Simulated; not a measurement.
**EuGa₂: single-point calculation (part 1 of 2)**

System: EuGa₂ (P6/mmm, 18 atoms in the cell).
Method: DFT, PBEsol, plane waves, PAW, spin-polarised.

The structure was built on a prototype by a generator; it need not be a known phase. Figures and captions count atoms from 1; the log counts them from 0 in places.

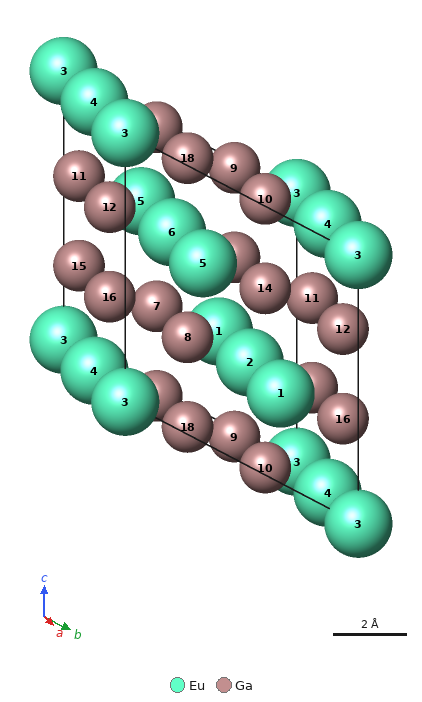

Fig. 1: The structure as given in the input (spheres-only view of the cell of the calculation, seen slightly off an axis; atoms are numbered from 1 in the order of the input). An atom can appear more than once, as a periodic image.

## Key numbers

- outcome: converged
- space group (tolerance 0.01 Å): P6/mmm (191)
- electrons treated: 258
- free energy: −96751.2941 eV
- Fermi energy: 11.349 eV
- gap on the k-point mesh: none (metallic)
- net moment of the cell: 14.91 μB
- integrated absolute moment: 42.54 μB
- pressure: 4.89 GPa
- largest force (length of the vector): 0.013 eV/Å
- hardware: 8 threads of Arm Neoverse V1, 24 GiB of memory available, shared host
- wall time: 7.3 s (CPU time 55 s)
- peak memory: 1.1 GiB

## Notes

Settings chosen away from the usual ones: basis.ecutwfc set to 200 eV (from 420). These settings are looser than, or depart from, a standard set-up, so the numbers are not reference values for this system. Warnings of the run: the cutoff is below the recommended one.

## Input file
```yaml
crystal:
  lattice:
    - [0.0, 0.0, 7.6175283984]
    - [1.0e-10, -7.6511500146, 0.0]
    - [6.6260902808, 3.8255750073, 0.0]
  atoms:
    - { symbol: Eu, position: [0.0, 0.6666666667, 0.3333333333], spin: 7.4 }
    - { symbol: Eu, position: [0.5, 0.6666666667, 0.3333333333], spin: 7.4 }
    - { symbol: Eu, position: [0.0, 0.0, 0.0], spin: -7.4 }
    - { symbol: Eu, position: [0.5, 0.0, 0.0], spin: 7.4 }
    - { symbol: Eu, position: [0.0, 0.3333333333, 0.6666666667], spin: -7.4 }
    - { symbol: Eu, position: [0.5, 0.3333333333, 0.6666666667], spin: 7.4 }
    - { symbol: Ga, position: [0.25, 0.3333333333, 0.3333333333] }
    - { symbol: Ga, position: [0.75, 0.3333333333, 0.3333333333] }
    - { symbol: Ga, position: [0.25, 0.6666666667, 1.0] }
    - { symbol: Ga, position: [0.75, 0.6666666667, 1.0] }
    - { symbol: Ga, position: [0.25, 1.0, 0.6666666667] }
    - { symbol: Ga, position: [0.75, 1.0, 0.6666666667] }
    - { symbol: Ga, position: [0.25, 0.6666666667, 0.6666666667] }
    - { symbol: Ga, position: [0.75, 0.6666666667, 0.6666666667] }
    - { symbol: Ga, position: [0.25, 1.0, 0.3333333333] }
    - { symbol: Ga, position: [0.75, 1.0, 0.3333333333] }
    - { symbol: Ga, position: [0.25, 0.3333333333, 1.0] }
    - { symbol: Ga, position: [0.75, 0.3333333333, 1.0] }
basis:
  ecutwfc: "200 eV"
  xc_grid: 2
kpoints:
  mp_grid: { grid: [3, 3, 3], shift: [0.0, 0.0, 0.0] }
hamiltonian:
  xc: pbesol
scf:
  occupations: { method: gaussian, width: 0.05 }
  lower_state_search: "off"
output:
  forces: true
  eigenvalues: true
  stress: true
magnetization:
  spin_polarized: true
```

Command:
```bash
dft run input.yaml --threads 8 --pin off --max-ram 14336MiB --backend cpu --events-out ev --progress --plain --runs-dir out
```

## What the program printed
```
Warning: basis.ecutwfc = 200 eV is below the records' recommended 420 eV, and the density's cutoff is lower with it unless basis.ecutrho_ratio is high enough to keep the records' density cutoff: compare with a run at a higher cutoff
Engine: dft, aarch64-unknown-linux-gnu
Pseudopotentials: kind: paw
Pseudopotential: Eu, paw, valence charge 17, recommended cutoff 420 eV (normal), Eu.paw
Pseudopotential: Ga, paw, valence charge 13, recommended cutoff 420 eV (normal), Ga.paw
Functional definition: PBEsol
  exchange = pbesol_x
  correlation = pbesol_c
Crystal: 18 atoms, lattice volume = 386.187 Å³
Basis set: ecut = 200 eV, 2519 PW (Γ), exchange–correlation on 72×72×72 points (8 copies of the dense FFT grid, shifted against one another)
Bands: 182, of which v1, the nominal top of the filled ones, is band 129 counted from 1 (128 counted from 0)
Symmetry: 24 space group operations
Space group: P6/mmm (ITA 191), of the structure as read, at distance tolerance 7.3e-5 Å
Magnetic group: BNS 191.233 (UNI 1463), of the structure as read, at distance tolerance 7.3e-5 Å
k-points: 6 of 27
Non-local potential: Eu, projectors of the file, l = 0: 3, l = 1: 2, l = 2: 2, l = 3: 3
Non-local potential: Ga, projectors of the file, l = 0: 2, l = 1: 2, l = 2: 3, l = 3: 1
PAW form: soft (Blöchl's): semilocal exchange-correlation on the pseudo side does not see the compensation charge
PAW frozen core: Eu, regenerated for the run's functional, and the local potential with it (the file was generated under x = pbe(κ = 0.804, μ = 0.2195149727645171), c = pbe(β = 0.06672455060314922))
PAW frozen core: Ga, regenerated for the run's functional, and the local potential with it (the file was generated under x = pbe(κ = 0.804, μ = 0.2195149727645171), c = pbe(β = 0.06672455060314922))
PAW one-centre angular grid: Eu, 590 points (default); XC on 64 Gauss nodes
PAW one-centre angular grid: Ga, 590 points (default); XC on 64 Gauss nodes
Initial density: superposition of atomic densities (chi_scale 0.1, normalization cell)
Starting moments: Σ|m| = 44.4 μB on 6 of 18 sites
Initial wavefunctions: pseudopotential atomic-orbital guess
Functional: x = pbesol(κ = 0.804, μ = 0.12345679012345678), c = pbesol(β = 0.046)
SCF iter   1: F=—  HF=-96773.530919 eV  |F-HF|=—  |Δ(HF+E_count)|=         —  Δρ=1.88e-1 (↑1.67e-1 ↓1.88e-1)  dr2=1.54e1  dr2_m=1.06e2  M=13.583 μB ∫|m|=42.111 μB  β_m=1.00  ethr=3.10e-3  ⟨swp⟩=5.5  Hψ=8064  notcnv=0  defer=61
preconditioner: auto → Kerker (q_TF=auto, 2.551 Å⁻¹)  [metal: Δε(μ)=0.005 eV  Ē_g=13.149 eV  σ=0.050 eV  W_gap=0.05  n_scr=108 (ndim 8)  ℏωp=29.6 eV  f_vac=0.001  D(μ)=31.06/eV (n_scr^D=392)]
spin=Collinear: Kerker preconditioning applied to the charge; magnetization (m = ρ↑ − ρ↓) channel mixes plain (no charge-response kernel on spin).
SCF iter   2: F=—  HF=-96712.525952 eV  |F-HF|=—  |Δ(HF+E_count)|=    6.10e1  Δρ=7.58e-2 (↑7.58e-2 ↓4.24e-2)  dr2=1.74e1  dr2_m=9.12e0  M=15.393 μB ∫|m|=43.956 μB  β_m=1.00  ethr=3.10e-3  ⟨swp⟩=3.0  Hψ=5034  notcnv=0  defer=478
SCF iter   3: F=—  HF=-96725.131558 eV  |F-HF|=—  |Δ(HF+E_count)|=    1.26e1  Δρ=4.65e-2 (↑4.65e-2 ↓2.70e-2)  dr2=1.19e1  dr2_m=2.21e0  M=15.366 μB ∫|m|=43.503 μB  β_m=1.00  ethr=3.10e-3  ⟨swp⟩=2.0  Hψ=4164  notcnv=0  defer=486
SCF iter   4: F=—  HF=-96741.115150 eV  |F-HF|=—  |Δ(HF+E_count)|=    1.60e1  Δρ=2.12e-2 (↑2.12e-2 ↓1.28e-2)  dr2=3.13e0  dr2_m=3.31e-1  M=15.198 μB ∫|m|=43.056 μB  β_m=1.00  ethr=3.10e-3  ⟨swp⟩=2.9  Hψ=4921  notcnv=0  defer=488
SCF iter   5: F=—  HF=-96745.833068 eV  |F-HF|=—  |Δ(HF+E_count)|=    4.72e0  Δρ=1.28e-2 (↑1.28e-2 ↓7.65e-3)  dr2=1.27e0  dr2_m=1.20e-1  M=15.119 μB ∫|m|=42.902 μB  β_m=1.00  ethr=1.21e-3  ⟨swp⟩=3.0  Hψ=4239  notcnv=0  defer=489
SCF iter   6: F=—  HF=-96748.083001 eV  |F-HF|=—  |Δ(HF+E_count)|=    2.25e0  Δρ=3.68e-2 (↑3.68e-2 ↓6.15e-3)  dr2=5.31e0  dr2_m=1.19e0  M=13.258 μB ∫|m|=41.160 μB  β_m=0.30  ethr=4.92e-4  ⟨swp⟩=3.2  Hψ=4416  notcnv=0  defer=483
SCF iter   7: F=—  HF=-96749.750774 eV  |F-HF|=—  |Δ(HF+E_count)|=    1.67e0  Δρ=8.09e-3 (↑8.09e-3 ↓4.08e-3)  dr2=2.42e-1  dr2_m=9.88e-2  M=15.128 μB ∫|m|=42.671 μB  β_m=0.30  ethr=4.92e-4  ⟨swp⟩=3.1  Hψ=4384  notcnv=0  defer=486
SCF iter   8: F=—  HF=-96750.649698 eV  |F-HF|=—  |Δ(HF+E_count)|=   8.99e-1  Δρ=7.83e-3 (↑7.83e-3 ↓2.05e-3)  dr2=2.15e-1  dr2_m=7.04e-2  M=15.092 μB ∫|m|=42.695 μB  β_m=0.30  ethr=9.38e-5  ⟨swp⟩=2.2  Hψ=2837  notcnv=0  defer=484
Mixer restart at iter 8: flushing history
spin-set hold released at iteration 8 (site moments contracting): the magnetisation degrees of freedom join the quasi-Newton model from the next iteration; the mixer history was flushed
SCF iter   9: F=—  HF=-96750.946756 eV  |F-HF|=—  |Δ(HF+E_count)|=   2.97e-1  Δρ=2.36e-3 (↑2.36e-3 ↓1.49e-3)  dr2=2.27e-2  dr2_m=4.98e-3  M=14.818 μB ∫|m|=42.465 μB  β_m=0.42  ethr=8.34e-5  ⟨swp⟩=3.0  Hψ=2816  notcnv=0  defer=484
SCF iter  10: F=—  HF=-96751.235742 eV  |F-HF|=—  |Δ(HF+E_count)|=   2.89e-1  Δρ=3.36e-3 (↑3.36e-3 ↓2.52e-3)  dr2=7.06e-2  dr2_m=1.67e-2  M=15.055 μB ∫|m|=42.574 μB  β_m=0.44  ethr=8.78e-6  ⟨swp⟩=2.4  Hψ=3958  notcnv=0  defer=481
SCF iter  11: F=—  HF=-96751.292659 eV  |F-HF|=—  |Δ(HF+E_count)|=   5.69e-2  Δρ=1.89e-3 (↑1.42e-3 ↓1.89e-3)  dr2=2.17e-2  dr2_m=4.87e-3  M=14.803 μB ∫|m|=42.518 μB  β_m=0.37  ethr=8.78e-6  ⟨swp⟩=2.4  Hψ=3530  notcnv=0  defer=483
SCF iter  12: F=—  HF=-96751.293569 eV  |F-HF|=—  |Δ(HF+E_count)|=   9.10e-4  Δρ=3.94e-4 (↑3.94e-4 ↓2.50e-4)  dr2=4.87e-4  dr2_m=2.41e-4  M=14.893 μB ∫|m|=42.521 μB  β_m=0.52  ethr=8.41e-6  ⟨swp⟩=1.9  Hψ=2642  notcnv=0  defer=483
SCF iter  13: F=—  HF=-96751.293780 eV  |F-HF|=—  |Δ(HF+E_count)|=   2.10e-4  Δρ=2.81e-4 (↑2.81e-4 ↓1.24e-4)  dr2=4.11e-4  dr2_m=8.43e-5  M=14.908 μB ∫|m|=42.534 μB  β_m=0.47  ethr=1.89e-7  ⟨swp⟩=2.0  Hψ=3287  notcnv=0  defer=483
SCF iter  14: F=—  HF=-96751.293767 eV  |F-HF|=—  |Δ(HF+E_count)|=   1.31e-5  Δρ=1.05e-4 (↑1.05e-4 ↓9.06e-5)  dr2=9.82e-5  dr2_m=1.38e-5  M=14.907 μB ∫|m|=42.537 μB  β_m=0.54  ethr=1.59e-7  ⟨swp⟩=1.5  Hψ=1958  notcnv=0  defer=483
SCF iter  15: F=—  HF=-96751.294128 eV  |F-HF|=—  |Δ(HF+E_count)|=   3.61e-4  Δρ=3.82e-5 (↑3.82e-5 ↓3.31e-5)  dr2=1.74e-5  dr2_m=1.41e-6  M=14.909 μB ∫|m|=42.539 μB  β_m=0.77  ethr=3.81e-8  ⟨swp⟩=2.0  Hψ=3400  notcnv=0  defer=482
SCF iter  16: F=—  HF=-96751.294129 eV  |F-HF|=—  |Δ(HF+E_count)|=   1.72e-6  Δρ=8.26e-5 (↑8.26e-5 ↓4.19e-5)  dr2=3.71e-5  dr2_m=7.85e-6  M=14.914 μB ∫|m|=42.541 μB  β_m=0.62  ethr=6.73e-9  ⟨swp⟩=2.0  Hψ=3250  notcnv=0  defer=482  recentre
SCF iter  17: F=—  HF=-96751.294126 eV  |F-HF|=—  |Δ(HF+E_count)|=   2.88e-6  Δρ=2.47e-5 (↑2.47e-5 ↓1.27e-5)  dr2=3.99e-6  dr2_m=5.86e-7  M=14.911 μB ∫|m|=42.540 μB  β_m=0.81  ethr=6.73e-9  ⟨swp⟩=2.0  Hψ=3220  notcnv=0  defer=482
SCF iter  18: F=—  HF=-96751.294126 eV  |F-HF|=—  |Δ(HF+E_count)|=   1.80e-7  Δρ=1.96e-5 (↑1.96e-5 ↓1.77e-5)  dr2=3.03e-6  dr2_m=5.59e-7  M=14.913 μB ∫|m|=42.542 μB  β_m=0.64  ethr=1.55e-9  ⟨swp⟩=2.0  Hψ=2314  notcnv=0  defer=482
SCF iter  19: F=—  HF=-96751.294126 eV  |F-HF|=—  |Δ(HF+E_count)|=   3.65e-7  Δρ=4.46e-6 (↑1.64e-6 ↓4.46e-6)  dr2=1.13e-7  dr2_m=1.94e-8  M=14.913 μB ∫|m|=42.541 μB  β_m=0.70  ethr=1.17e-9  ⟨swp⟩=1.7  Hψ=1825  notcnv=0  defer=482
SCF iter  20: F=-96751.294126 eV  HF=-96751.294126 eV  |F-HF|=2.02e-8  |Δ(HF+E_count)|=   1.17e-8  Δρ=2.04e-6 (↑2.04e-6 ↓6.51e-7)  dr2=2.28e-8  dr2_m=4.39e-9  M=14.913 μB ∫|m|=42.541 μB  ethr=3.88e-11  ⟨swp⟩=10.2  Hψ=8392  notcnv=0
SCF 1 converged in 20 iterations: F = -96751.294126 eV  dr2 = 2.28e-8
  greatest PAW one-centre occupation: 1.041 electrons in one spin orbital (limit 2), on the Eu atom at site 5 (counted from 0), in its partial waves of l = 0
```

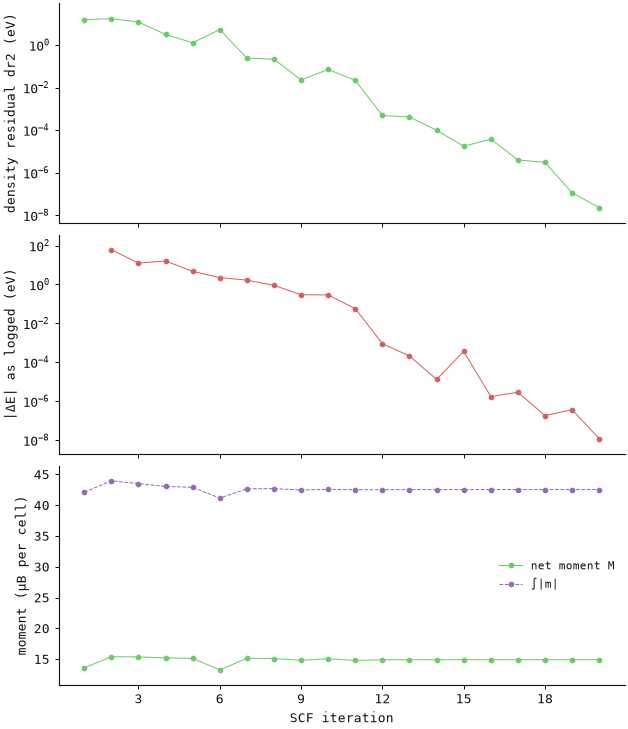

Fig. 2: Convergence of the self-consistent field: density residual dr2, size of the energy change and magnetic moment against the SCF iteration. The residual falls unevenly and jumps up by a factor of two or more 3 times on the way down. The net moment goes from 13.6 to 14.9 μB per cell.

```
SCF converged after 20 iterations
Magnetization: 14.9132 μB (136.4566 up, 121.5434 down)
Absolute magnetization: 42.5443 μB (∫|ρ↑−ρ↓|, with the PAW one-centre terms)
Spin contamination: 13.9799 ħ² per cell (⟨S²⟩ above its minimum at these occupations)
Per-site moments (μB) at R_I (Å): [(6.907373650181881, 1.3129640012688106), (6.904494729691755, 1.3129640012688106), (-6.8220020431918185, 1.312964001205589), (6.889216291973162, 1.312964001205589), (-6.822002043191821, 1.312964001205589), (6.889216291973161, 1.312964001205589), (0.00869767536991894, 1.0520331269055292), (0.008697675369918702, 1.0520331269055292), (0.008697675369918426, 1.0520331269055292), (0.00869767536991914, 1.0520331269055292), (0.008697675369918449, 1.0520331269055292), (0.008697675369918733, 1.0520331269055292), (0.008697675369918433, 1.0520331269055292), (0.008697675369919066, 1.0520331269055292), (0.008697675369918199, 1.0520331269055292), (0.008697675369918775, 1.0520331269055292), (0.008697675369918457, 1.0520331269055292), (0.008697675369918619, 1.0520331269055292)]
Free energy (F): -96751.294126 eV
Harris-Foulkes:  -96751.294126 eV  (|F-HF|=2.02e-8)
Internal energy: -96751.273465 eV  (E = F + TS)
E sigma→0 (E₀):  -96751.283795 eV
Entropy (-TS):   -0.020661 eV (-1.148 meV/atom)
Fermi energy:    11.348847 eV
--- Per-component energies (eV) ---
  E_band       = -647.824213
  E_kinetic    = 3698.265098
  E_local      = -32569.224574  (includes V_loc(G=0)·N_el)
  E_nonlocal   = 8698.478766
  E_hartree    = 14664.608289
  E_xc         = -1907.949458
  E_vxc        = -1947.753423  (∫ρ·V_xc dr)
  E_paw        = -61785.344280  (= ΣΔE_a)
  E_vpaw       = -7856.203686  (= ΣTr[D̂ρ^β])
  E_aug_tail   = -0.595291  (compensation charges beyond the density's cutoff)
  E_ewald      = -27563.388735
  E_core_change = 13.876721  (= ΣΔE_core)
  E_smearing   = -0.020661  (= −TS)
  E_closure    = -0.000000  (closes the sum)
  Σ components = -96751.294126   (vs F -96751.294126, Δ=0.00e0)
--- Forces (eV/Å), atoms counted from 1 ---
  atom   1  Eu     0.00000000     0.00000000    -0.00000000
  atom   2  Eu    -0.00000000     0.00000000    -0.00000000
  atom   3  Eu    -0.00000000     0.00000000     0.00000000
  atom   4  Eu     0.00000000    -0.00000000     0.00000000
  atom   5  Eu     0.00000000    -0.00000000     0.00000000
  atom   6  Eu    -0.00000000     0.00000000     0.00000000
  atom   7  Ga     0.00000000    -0.00179569    -0.01246029
  atom   8  Ga     0.00000000    -0.00179569     0.01246029
  atom   9  Ga     0.00155511     0.00089784    -0.01246029
  atom  10  Ga     0.00155511     0.00089784     0.01246029
  atom  11  Ga    -0.00155511     0.00089784    -0.01246029
  atom  12  Ga    -0.00155511     0.00089784     0.01246029
  atom  13  Ga    -0.00155511    -0.00089784    -0.01246029
  atom  14  Ga    -0.00155511    -0.00089784     0.01246029
  atom  15  Ga    -0.00000000     0.00179569    -0.01246029
  atom  16  Ga    -0.00000000     0.00179569     0.01246029
  atom  17  Ga     0.00155511    -0.00089784    -0.01246029
  atom  18  Ga     0.00155511    -0.00089784     0.01246029
  max |Σ_I F_I| component: 8.67e-18 eV/Å
```
